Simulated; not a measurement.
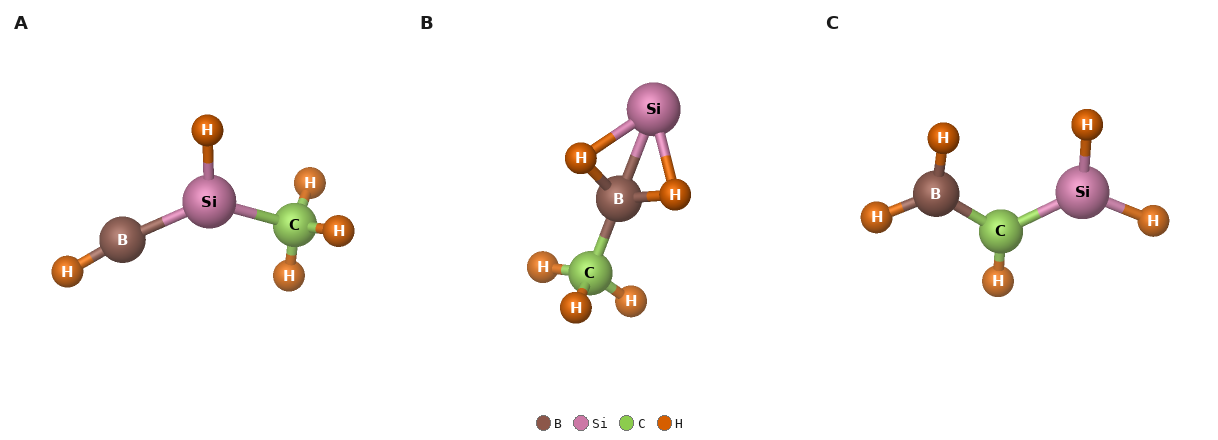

3 stationary structures of one formula. Geometries: PBE-D4/def2-SVP. Electronic energies: PBE-D4/def2-SVP, without zero-point energy. No frequency run is at hand to confirm each as a minimum. Each is one conformer, not always the lowest.

**Which is lowest in energy, and by how much?**

B is lowest; C lies 6.7 kcal/mol above it, A lies 32.9 kcal/mol above it.

Cost: 3 timed runs behind this (inputs of 8 atoms) took 13 to 37 s of wall time each, on 2 threads of Arm Neoverse V1. The hosts were shared, and the program was a development build.
